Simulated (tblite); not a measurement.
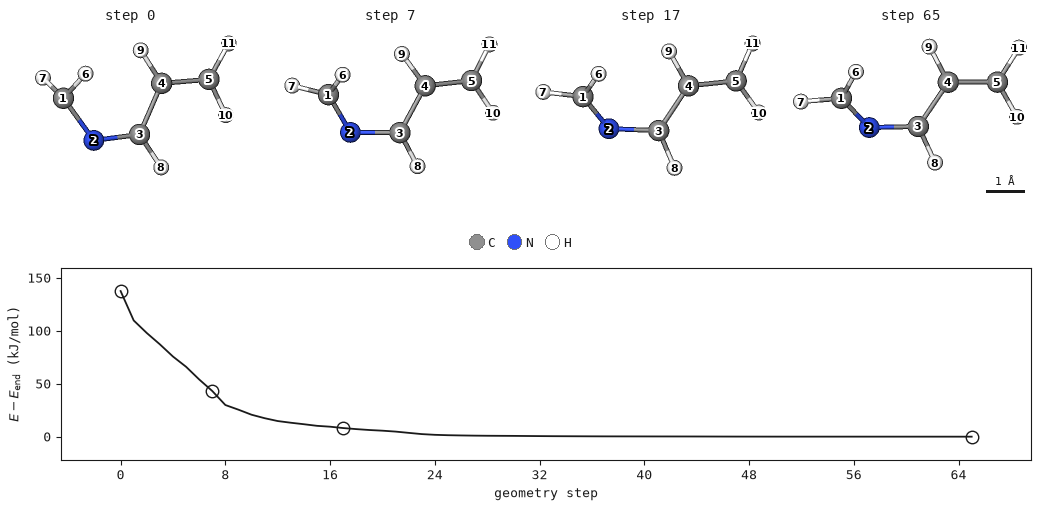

Frames of a relaxation of C₄H₆N (multiplicity 2), marked on the history of the run. A ball-and-stick model, seen at a tilt.

Theory: GFN2-xTB geometry optimisation, gas phase in tblite 0.8.0. 

Q: Describe the path.

A: H7 moves most after the best rigid fit: 1.05 Å. Largest moves by element: H 1.05 Å, N 0.45 Å, C 0.24 Å. Among the contacts that change: C1–N2 1.458 → 1.275 Å, C3–C4 1.471 → 1.413 Å, N2–C3 1.296 → 1.317 Å, C3–H8 1.099 → 1.082 Å. Bond angles that change, for instance: N2–C1–H6 111.4° → 124.1°, C1–N2–C3 122.5° → 130.8°, C3–C4–C5 116.9° → 123.9°. Among other motions, groups turn about N2–C3 by about 30°. After 65 geometry steps the energy has fallen by 137.6 kJ/mol. The run took 0.22 s on 1 thread of Arm Neoverse V1 (shared host). From step 0 to 7: H7 moves most (0.40 Å), energy −94.4 kJ/mol. From step 7 to 17: H7 moves most (0.38 Å), energy −35.0 kJ/mol. From step 17 to 65: H7 moves most (0.31 Å), energy −8.14 kJ/mol.

```csv
step,"E − E(0), kJ/mol"
0,0.00
1,-27.78
2,-39.65
3,-50.35
4,-61.88
5,-71.55
6,-83.50
7,-94.42
8,-107.66
9,-112.08
10,-116.83
13,-124.41
16,-128.15
19,-131.28
22,-133.97
24,-135.82
27,-136.59
30,-136.83
33,-137.11
36,-137.25
39,-137.32
42,-137.37
45,-137.44
48,-137.51
51,-137.54
53,-137.54
56,-137.55
59,-137.55
62,-137.56
65,-137.57
```
